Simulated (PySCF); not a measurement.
**C2H7BF2Si: core binding energies at several levels of theory**

Aim: compute the core binding energies of C2H7BF2Si (`C[C@@H]([SiH3])B(F)F`) at several levels, and see how far they spread and what each costs.

Programs: PySCF 2.14.0, with density-fitted response routines of our own. Each step states its level of theory. These are calculated values for one molecule in the gas phase, unless marked as measured. Atoms count from 0, in the outputs and in this text.

### Step 1. The starting structure

13 atoms, charge 0, multiplicity 1; geometry from: GFN2-xTB. The atoms were then displaced at random by about 0.01 Å, so the start is not that level's minimum.

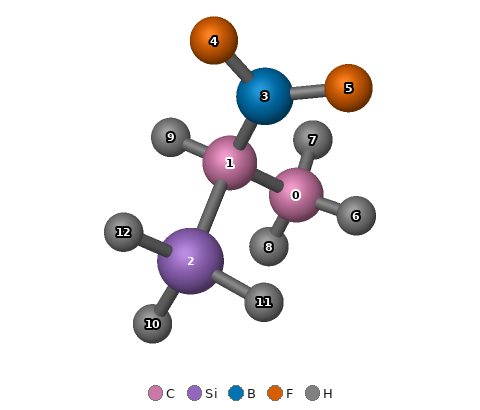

The starting geometry (carbon pink, silicon purple, boron blue, fluorine orange, hydrogen grey), atoms numbered; sticks join atoms by distance.

### Step 2. Geometry optimisation at PBE0-D3(BJ)/def2-SVP

The job: settings as JSON, then the geometry in Å.

```
{"job": {"xc": "PBE0", "basis": "def2-SVP", "d3": "d3bj", "grid": 1, "shake": 0.01, "kind": "geom"}, "charge": 0, "multiplicity": 1}
C     -0.584760    -1.392050    -0.301640
C     -0.434750     0.030770     0.286480
Si     1.417550     0.376800     0.622300
B     -0.903100     1.195550    -0.618250
F     -1.281850     2.374030    -0.146200
F     -0.976800     1.138620    -1.938600
H     -0.165060    -1.415730    -1.302770
H     -1.645850    -1.613110    -0.390090
H     -0.122960    -2.113820     0.332710
H     -0.926020     0.074610     1.273130
H      1.871240    -0.689640     1.542060
H      2.190550     0.317580    -0.618940
H      1.567620     1.699500     1.249480
```

On the command line:

```
$ OMP_NUM_THREADS=1 python probes_run.py task.json out
```

The driver reads the jobs from task.json and runs them one after another.

Log:

```text
step   0  E = -593.82336041  max force = 0.033542
step   1  E = -593.82593992  max force = 0.011178
step   2  E = -593.82664473  max force = 0.008054
step   3  E = -593.82700410  max force = 0.003069
step   4  E = -593.82709841  max force = 0.001944
step   5  E = -593.82718430  max force = 0.002061
step   6  E = -593.82732677  max force = 0.003531
step   7  E = -593.82737627  max force = 0.001511
step   8  E = -593.82740705  max force = 0.001498
step   9  E = -593.82741229  max force = 0.003366
step  10  E = -593.82743240  max force = 0.002875
step  11  E = -593.82747515  max force = 0.000731
step  12  E = -593.82749860  max force = 0.001492
step  13  E = -593.82754115  max force = 0.002106
step  14  E = -593.82758359  max force = 0.000671
step  15  E = -593.82761327  max force = 0.000345
step  16  E = -593.82762372  max force = 0.001082
step  17  E = -593.82762894  max force = 0.000698
step  18  E = -593.82762362  max force = 0.000252
step  19  E = -593.82762039  max force = 0.000332
step  20  E = -593.82762379  max force = 0.000182
optimisation converged
```

It took 2.1 min on 1 thread of Arm Neoverse V1, shared host; peak memory 0.5 GiB.

Along the way:

```csv
step,energy from step 0 (eV),largest force component (eV/Å)
0,0.0000,1.7248
1,-0.0702,0.5748
2,-0.0894,0.4142
3,-0.0991,0.1578
4,-0.1017,0.1000
5,-0.1041,0.1060
6,-0.1079,0.1816
7,-0.1093,0.0777
8,-0.1101,0.0770
9,-0.1103,0.1731
10,-0.1108,0.1478
11,-0.1120,0.0376
12,-0.1126,0.0767
13,-0.1138,0.1083
14,-0.1149,0.0345
15,-0.1157,0.0177
16,-0.1160,0.0556
17,-0.1162,0.0359
18,-0.1160,0.0130
19,-0.1159,0.0171
20,-0.1160,0.0094
```

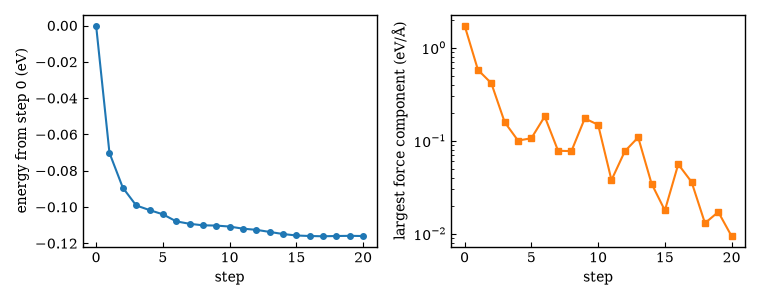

Energy and largest force along the relaxation.

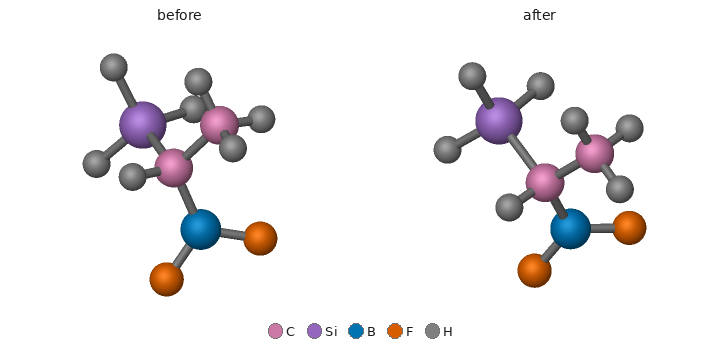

The geometry before (left) and after (right).

Close pairs (by a distance rule), those that changed most:

```csv
bond,before (Å),after (Å),change (Å)
C0–H8,1.066,1.101,+0.035
Si2–H11,1.463,1.495,+0.032
Si2–H12,1.472,1.493,+0.022
C0–C1,1.547,1.532,-0.015
Si2–H10,1.480,1.495,+0.015
C0–H6,1.086,1.101,+0.015
C0–H7,1.087,1.101,+0.014
C1–Si2,1.914,1.902,-0.012
```

The end geometry stands in the next job.

```csv
at the end point,value
point group (found at 0.08 Å tolerance),C1
"rotational constants (GHz, main isotopes)","3.462, 2.017, 1.532"
dipole moment (D),1.69
```

### Step 3. X-ray photoelectron lines: SCAN, X2C

The job: settings as JSON, then the geometry in Å.

```
{"job": {"kind": "xps"}, "charge": 0, "multiplicity": 1}
C     -0.977437    -1.124883    -0.553439
C     -0.522801     0.175015     0.116742
Si     1.149649    -0.044193     0.996348
B     -0.389887     1.383050    -0.848028
F     -0.387927     2.631568    -0.409166
F     -0.238798     1.225610    -2.153456
H     -0.281416    -1.427217    -1.350878
H     -1.969558    -1.013663    -1.018118
H     -1.041362    -1.957152     0.164327
H     -1.205911     0.475857     0.932157
H      1.051523    -1.183306     1.959077
H      2.214488    -0.354086    -0.006894
H      1.523609     1.199843     1.732433
```

Method: delta-SCF UKS SCAN, pcX-2 on the ionised atom, pcseg-1 elsewhere, spin-free X2C.

Log:

```text
ground state, core basis on atom 0 (C), 154 functions
  cycle   1  E = -595.09795307  |g| = 6.74e-01
  cycle   2  E = -594.99112964  |g| = 1.03e+00
  cycle   3  E = -595.18598889  |g| = 7.45e-02
  cycle   4  E = -595.18675912  |g| = 3.98e-02
  cycle   5  E = -595.18711481  |g| = 8.17e-03
  cycle   6  E = -595.18713010  |g| = 1.52e-03
  cycle   7  E = -595.18713174  |g| = 1.27e-03
  cycle   8  E = -595.18713229  |g| = 2.08e-04
  E(ground) = -595.21325616 Eh
hole in C 1s of atom 0
  cycle   1  E = -583.93217325  |g| = 1.50e+00
  cycle   2  E = -583.34517729  |g| = 1.76e+00
  cycle   3  E = -584.45192947  |g| = 3.18e-01
  cycle   4  E = -584.48640782  |g| = 1.29e-01
  cycle   5  E = -584.49072340  |g| = 6.19e-02
  cycle   6  E = -584.49191407  |g| = 1.12e-02
  cycle   7  E = -584.49195320  |g| = 7.75e-03
  cycle   8  E = -584.49197180  |g| = 2.90e-03
  cycle   9  E = -584.49197640  |g| = 8.96e-04
  cycle  10  E = -584.49197758  |g| = 3.11e-04
  E(ion) = -584.51744641 Eh   <S^2> = 0.7686   hole on atom = 1.000   binding energy = 291.048 eV
ground state, core basis on atom 1 (C), 154 functions
  cycle   1  E = -595.18853389  |g| = 5.91e-02
  cycle   2  E = -595.18848546  |g| = 2.48e-02
  cycle   3  E = -595.18853222  |g| = 2.07e-02
  cycle   4  E = -595.18863858  |g| = 2.32e-03
  cycle   5  E = -595.18863812  |g| = 6.32e-04
  cycle   6  E = -595.18863960  |g| = 8.13e-05
  E(ground) = -595.21502798 Eh
hole in C 1s of atom 1
  cycle   1  E = -583.93846772  |g| = 1.52e+00
  cycle   2  E = -583.14652175  |g| = 1.91e+00
  cycle   3  E = -584.45612339  |g| = 3.90e-01
  cycle   4  E = -584.49821796  |g| = 2.37e-01
  cycle   5  E = -584.51466874  |g| = 5.61e-02
  cycle   6  E = -584.51573073  |g| = 7.00e-03
  cycle   7  E = -584.51575163  |g| = 4.24e-03
  cycle   8  E = -584.51576244  |g| = 1.36e-03
  cycle   9  E = -584.51576278  |g| = 6.98e-04
  cycle  10  E = -584.51576281  |g| = 3.52e-04
  E(ion) = -584.54085913 Eh   <S^2> = 0.7675   hole on atom = 1.000   binding energy = 290.459 eV
ground state, core basis on atom 2 (Si), 165 functions
  cycle   1  E = -595.28127930  |g| = 2.87e-01
  cycle   2  E = -595.28134496  |g| = 3.47e-02
  cycle   3  E = -595.28133690  |g| = 2.54e-02
  cycle   4  E = -595.28143302  |g| = 6.67e-03
  cycle   5  E = -595.28144168  |g| = 1.21e-03
  cycle   6  E = -595.28144103  |g| = 1.92e-04
  E(ground) = -595.26610396 Eh
hole in Si 1s of atom 2
  cycle   1  E = -526.34972840  |g| = 4.35e+00
  cycle   2  E = -526.59520702  |g| = 2.06e+00
  cycle   3  E = -527.16794726  |g| = 6.41e-01
  cycle   4  E = -527.37475619  |g| = 2.43e-01
  cycle   5  E = -527.40545236  |g| = 7.50e-02
  cycle   6  E = -527.40762974  |g| = 3.31e-02
  cycle   7  E = -527.40799711  |g| = 1.67e-02
  cycle   8  E = -527.40807866  |g| = 5.59e-03
  cycle   9  E = -527.40809012  |g| = 1.17e-03
  cycle  10  E = -527.40809144  |g| = 3.71e-04
  E(ion) = -527.40079331 Eh   <S^2> = 0.7525   hole on atom = 1.000   binding energy = 1846.709 eV
hole in Si 2p of atom 2
  cycle   1  E = -591.00804818  |g| = 1.23e+00
  cycle   2  E = -590.94961479  |g| = 1.03e+00
  cycle   3  E = -591.30454768  |g| = 2.12e-01
  cycle   4  E = -591.32756346  |g| = 8.65e-02
  cycle   5  E = -591.33081871  |g| = 3.51e-02
  cycle   6  E = -591.33140578  |g| = 1.05e-02
  cycle   7  E = -591.33143376  |g| = 5.55e-03
  cycle   8  E = -591.33144423  |g| = 9.75e-04
  cycle   9  E = -591.33144487  |g| = 2.97e-04
  E(ion) = -591.32805345 Eh   <S^2> = 0.7522   hole on atom = 1.002   binding energy = 107.160 eV
  2p3/2 = 106.956 eV   2p1/2 = 107.579 eV
ground state, core basis on atom 3 (B), 154 functions
  cycle   1  E = -595.18803069  |g| = 6.30e-02
  cycle   2  E = -595.18774453  |g| = 6.53e-02
  cycle   3  E = -595.18843530  |g| = 2.02e-02
  cycle   4  E = -595.18849034  |g| = 5.62e-03
  cycle   5  E = -595.18849713  |g| = 1.19e-03
  cycle   6  E = -595.18849628  |g| = 2.31e-04
  E(ground) = -595.21695345 Eh
hole in B 1s of atom 3
  cycle   1  E = -587.48420385  |g| = 1.17e+00
  cycle   2  E = -585.46746520  |g| = 1.95e+00
  cycle   3  E = -587.70869803  |g| = 4.65e-01
  cycle   4  E = -587.85928314  |g| = 1.27e-01
  cycle   5  E = -587.86490429  |g| = 8.88e-02
  cycle   6  E = -587.86766623  |g| = 4.35e-02
  cycle   7  E = -587.86848219  |g| = 8.21e-03
  cycle   8  E = -587.86852393  |g| = 5.47e-03
  cycle   9  E = -587.86854297  |g| = 2.37e-03
  cycle  10  E = -587.86854824  |g| = 1.97e-03
  cycle  11  E = -587.86855063  |g| = 9.52e-04
  cycle  12  E = -587.86855092  |g| = 2.57e-04
  E(ion) = -587.89966763 Eh   <S^2> = 0.7897   hole on atom = 1.000   binding energy = 199.113 eV
ground state, core basis on atom 4 (F), 154 functions
  cycle   1  E = -595.23130569  |g| = 1.25e-01
  cycle   2  E = -595.23039144  |g| = 9.91e-02
  cycle   3  E = -595.23108326  |g| = 6.75e-02
  cycle   4  E = -595.23168500  |g| = 5.30e-03
  cycle   5  E = -595.23168888  |g| = 8.67e-04
  cycle   6  E = -595.23168928  |g| = 2.41e-04
  E(ground) = -595.26070265 Eh
hole in F 1s of atom 4
  cycle   1  E = -568.86327562  |g| = 2.58e+00
  cycle   2  E = -568.81122031  |g| = 2.11e+00
  cycle   3  E = -569.68271487  |g| = 4.15e-01
  cycle   4  E = -569.69411384  |g| = 3.66e-01
  cycle   5  E = -569.74296483  |g| = 4.52e-02
  cycle   6  E = -569.74319091  |g| = 3.34e-02
  cycle   7  E = -569.74376827  |g| = 2.99e-03
  cycle   8  E = -569.74377108  |g| = 1.77e-03
  cycle   9  E = -569.74377308  |g| = 3.71e-04
  E(ion) = -569.78075488 Eh   <S^2> = 0.7564   hole on atom = 1.000   binding energy = 693.345 eV
```

Run time: 48 s. Hardware: 1 thread of Arm Neoverse V1, shared host; peak memory 0.66 GiB.

Binding energies by hole, beside the orbital energy of the ground state; the difference holds orbital relaxation and, for a density functional, its self-interaction error:

```csv
hole,stands for,environment,ΔSCF (eV; 2p as the shell's mean),−ε (eV),⟨S²⟩
C1s on C0,C0,methyl carbon,291.05,273.9,0.769
C1s on C1,C1,sp3 CH bonded to B and Si,290.46,273.8,0.768
Si1s on Si2,Si2,"silicon bonded to C, 3 H",1846.71,1793.5,0.752
Si2p on Si2,Si2,"silicon bonded to C, 3 H",107.16,96.4,0.752
B1s on B3,B3,"boron bonded to C, 2 F",199.11,182.7,0.790
F1s on F4,"F4, F5",fluorine bonded to B,693.34,667.1,0.756
```

Each hole run stands for the others of its class of like atoms.

With the spin-orbit splitting: Si2 2p3/2 106.96, 2p1/2 107.58 eV. The table gives each 2p level as the mean over the whole 2p shell (two parts 2p3/2, one part 2p1/2), which differs a little from the single hole in the log.

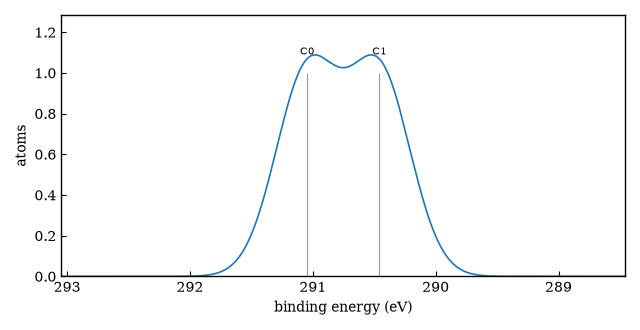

The C1s photoelectron lines, weighted by the number of atoms. Lines are broadened to a width of 0.60 eV (Gaussian).

### Step 4. Core holes by ΔSCF: B3LYP, X2C

Same as in step 3 but for these lines:

```diff
@@ -1,2 +1,2 @@
-{"job": {"kind": "xps"}, "charge": 0, "multiplicity": 1}
+{"job": {"kind": "xps", "xc": "B3LYP"}, "charge": 0, "multiplicity": 1}
 C     -0.977437    -1.124883    -0.553439
```

Level: delta-SCF UKS B3LYP, pcX-2 on the ionised atom, pcseg-1 elsewhere, spin-free X2C.

Log:

```text
ground state, core basis on atom 0 (C), 154 functions
  cycle   1  E = -595.24160458  |g| = 6.26e-01
  cycle   2  E = -595.17960127  |g| = 8.84e-01
  cycle   3  E = -595.31594641  |g| = 5.05e-02
  cycle   4  E = -595.31625928  |g| = 3.01e-02
  cycle   5  E = -595.31646406  |g| = 4.46e-03
  cycle   6  E = -595.31647094  |g| = 6.80e-04
  cycle   7  E = -595.31647082  |g| = 3.14e-04
  E(ground) = -595.31627103 Eh
hole in C 1s of atom 0
  cycle   1  E = -584.06535708  |g| = 1.51e+00
  cycle   2  E = -583.61458477  |g| = 1.69e+00
  cycle   3  E = -584.59083418  |g| = 2.55e-01
  cycle   4  E = -584.61551278  |g| = 6.55e-02
  cycle   5  E = -584.61669191  |g| = 3.28e-02
  cycle   6  E = -584.61703965  |g| = 4.64e-03
  cycle   7  E = -584.61705105  |g| = 2.17e-03
  cycle   8  E = -584.61705386  |g| = 1.20e-03
  cycle   9  E = -584.61705460  |g| = 3.72e-04
  E(ion) = -584.61684591 Eh   <S^2> = 0.7600   hole on atom = 1.000   binding energy = 291.146 eV
ground state, core basis on atom 1 (C), 154 functions
  cycle   1  E = -595.31741193  |g| = 4.16e-02
  cycle   2  E = -595.31739294  |g| = 1.51e-02
  cycle   3  E = -595.31739343  |g| = 1.53e-02
  cycle   4  E = -595.31744777  |g| = 1.45e-03
  cycle   5  E = -595.31744729  |g| = 2.36e-04
  E(ground) = -595.31711159 Eh
hole in C 1s of atom 1
  cycle   1  E = -584.07387724  |g| = 1.52e+00
  cycle   2  E = -583.45236582  |g| = 1.82e+00
  cycle   3  E = -584.60647968  |g| = 3.05e-01
  cycle   4  E = -584.63559087  |g| = 1.55e-01
  cycle   5  E = -584.64284424  |g| = 3.32e-02
  cycle   6  E = -584.64324931  |g| = 3.81e-03
  cycle   7  E = -584.64325748  |g| = 1.75e-03
  cycle   8  E = -584.64325930  |g| = 7.25e-04
  cycle   9  E = -584.64326030  |g| = 2.26e-04
  E(ion) = -584.64290108 Eh   <S^2> = 0.7596   hole on atom = 1.000   binding energy = 290.460 eV
ground state, core basis on atom 2 (Si), 165 functions
  cycle   1  E = -595.38326428  |g| = 1.64e-01
  cycle   2  E = -595.38334261  |g| = 3.69e-02
  cycle   3  E = -595.38338006  |g| = 2.35e-02
  cycle   4  E = -595.38347015  |g| = 6.91e-03
  cycle   5  E = -595.38348139  |g| = 8.69e-04
  cycle   6  E = -595.38348059  |g| = 1.56e-04
  E(ground) = -595.38323639 Eh
hole in Si 1s of atom 2
  cycle   1  E = -526.48889801  |g| = 4.39e+00
  cycle   2  E = -526.87789361  |g| = 1.98e+00
  cycle   3  E = -527.42039133  |g| = 5.33e-01
  cycle   4  E = -527.54555557  |g| = 1.95e-01
  cycle   5  E = -527.56579817  |g| = 5.17e-02
  cycle   6  E = -527.56711258  |g| = 1.18e-02
  cycle   7  E = -527.56716721  |g| = 5.33e-03
  cycle   8  E = -527.56717591  |g| = 1.09e-03
  cycle   9  E = -527.56717659  |g| = 2.24e-04
  E(ion) = -527.56691377 Eh   <S^2> = 0.7519   hole on atom = 1.000   binding energy = 1845.376 eV
hole in Si 2p of atom 2
  cycle   1  E = -591.11720685  |g| = 1.23e+00
  cycle   2  E = -591.15063158  |g| = 9.60e-01
  cycle   3  E = -591.43316046  |g| = 1.45e-01
  cycle   4  E = -591.44347843  |g| = 6.43e-02
  cycle   5  E = -591.44536138  |g| = 2.17e-02
  cycle   6  E = -591.44560290  |g| = 3.90e-03
  cycle   7  E = -591.44560845  |g| = 1.53e-03
  cycle   8  E = -591.44560849  |g| = 4.41e-04
  E(ion) = -591.44535434 Eh   <S^2> = 0.7525   hole on atom = 1.002   binding energy = 107.155 eV
  2p3/2 = 106.945 eV   2p1/2 = 107.564 eV
ground state, core basis on atom 3 (B), 154 functions
  cycle   1  E = -595.32029151  |g| = 4.22e-02
  cycle   2  E = -595.32027769  |g| = 3.34e-02
  cycle   3  E = -595.32045891  |g| = 1.33e-02
  cycle   4  E = -595.32048308  |g| = 2.97e-03
  cycle   5  E = -595.32048679  |g| = 5.10e-04
  cycle   6  E = -595.32048703  |g| = 9.84e-05
  E(ground) = -595.32024787 Eh
hole in B 1s of atom 3
  cycle   1  E = -587.60208857  |g| = 1.17e+00
  cycle   2  E = -585.73656025  |g| = 1.85e+00
  cycle   3  E = -587.83260850  |g| = 4.64e-01
  cycle   4  E = -587.98319890  |g| = 9.24e-02
  cycle   5  E = -587.98664997  |g| = 5.85e-02
  cycle   6  E = -587.98785717  |g| = 2.57e-02
  cycle   7  E = -587.98809767  |g| = 6.21e-03
  cycle   8  E = -587.98811792  |g| = 3.31e-03
  cycle   9  E = -587.98812610  |g| = 1.05e-03
  cycle  10  E = -587.98812835  |g| = 6.45e-04
  cycle  11  E = -587.98812890  |g| = 4.13e-04
  E(ion) = -587.98786992 Eh   <S^2> = 0.7652   hole on atom = 1.000   binding energy = 199.524 eV
ground state, core basis on atom 4 (F), 154 functions
  cycle   1  E = -595.36751567  |g| = 8.57e-02
  cycle   2  E = -595.36726349  |g| = 5.69e-02
  cycle   3  E = -595.36750280  |g| = 3.95e-02
  cycle   4  E = -595.36772176  |g| = 3.02e-03
  cycle   5  E = -595.36772484  |g| = 4.07e-04
  E(ground) = -595.36713670 Eh
hole in F 1s of atom 4
  cycle   1  E = -569.00913449  |g| = 2.60e+00
  cycle   2  E = -569.07029589  |g| = 2.06e+00
  cycle   3  E = -569.86632006  |g| = 3.22e-01
  cycle   4  E = -569.87294311  |g| = 2.62e-01
  cycle   5  E = -569.89735441  |g| = 2.09e-02
  cycle   6  E = -569.89741954  |g| = 1.43e-02
  cycle   7  E = -569.89752453  |g| = 9.50e-04
  cycle   8  E = -569.89752412  |g| = 4.37e-04
  E(ion) = -569.89719689 Eh   <S^2> = 0.7543   hole on atom = 1.000   binding energy = 693.072 eV
```

Run time: 53 s. Hardware: 1 thread of Arm Neoverse V1, shared host; peak memory 0.71 GiB.

The holes in one table. −ε is the ground-state orbital energy:

```csv
hole,stands for,environment,ΔSCF (eV; 2p as the shell's mean),−ε (eV),⟨S²⟩
C1s on C0,C0,methyl carbon,291.15,277.3,0.760
C1s on C1,C1,sp3 CH bonded to B and Si,290.46,277.0,0.760
Si1s on Si2,Si2,"silicon bonded to C, 3 H",1845.38,1803.1,0.752
Si2p on Si2,Si2,"silicon bonded to C, 3 H",107.15,99.0,0.752
B1s on B3,B3,"boron bonded to C, 2 F",199.52,186.3,0.765
F1s on F4,"F4, F5",fluorine bonded to B,693.07,672.6,0.754
```

Each hole run stands for the others of its class of like atoms.

With the spin-orbit splitting: Si2 2p3/2 106.95, 2p1/2 107.56 eV. The table gives each 2p level as the mean over the whole 2p shell (two parts 2p3/2, one part 2p1/2), which differs a little from the single hole in the log.

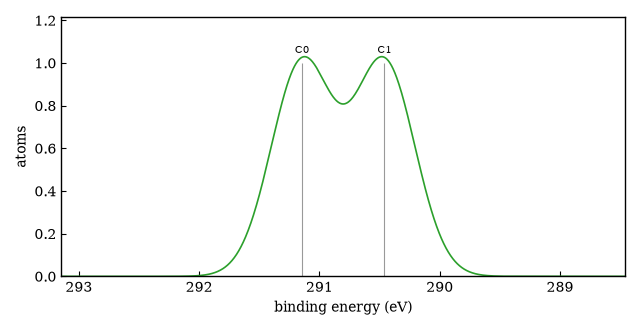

The C1s photoelectron lines, weighted by the number of atoms. Lines are broadened to a width of 0.60 eV (Gaussian).

[end of part 1 of 4]
